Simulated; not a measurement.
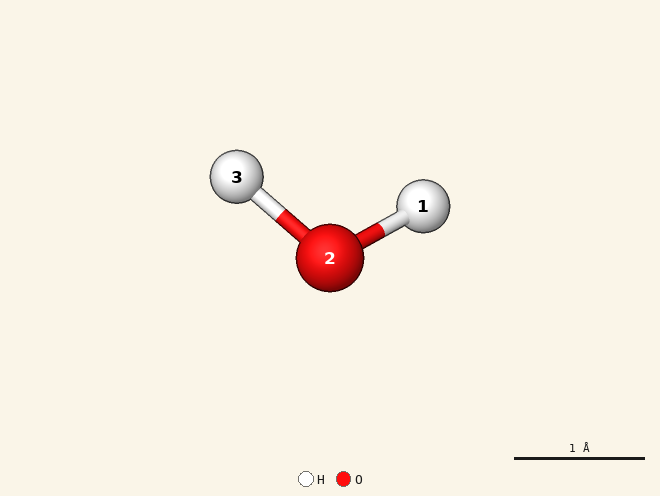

Numbered structure. Computed geometry: PBE0-D4/def2-TZVP optimisation.

### How are the neighbours of atom 2 arranged?

O2 has 2 neighbours (H1 at 0.96, H3 at 0.96 Å); the arrangement is bent.

Timing: the PBE0-D4/def2-TZVP relaxation behind this (3 atoms in its input) took 1.1 s on 2 threads of AMD EPYC 7R43. The host was shared, and the program was a development build.
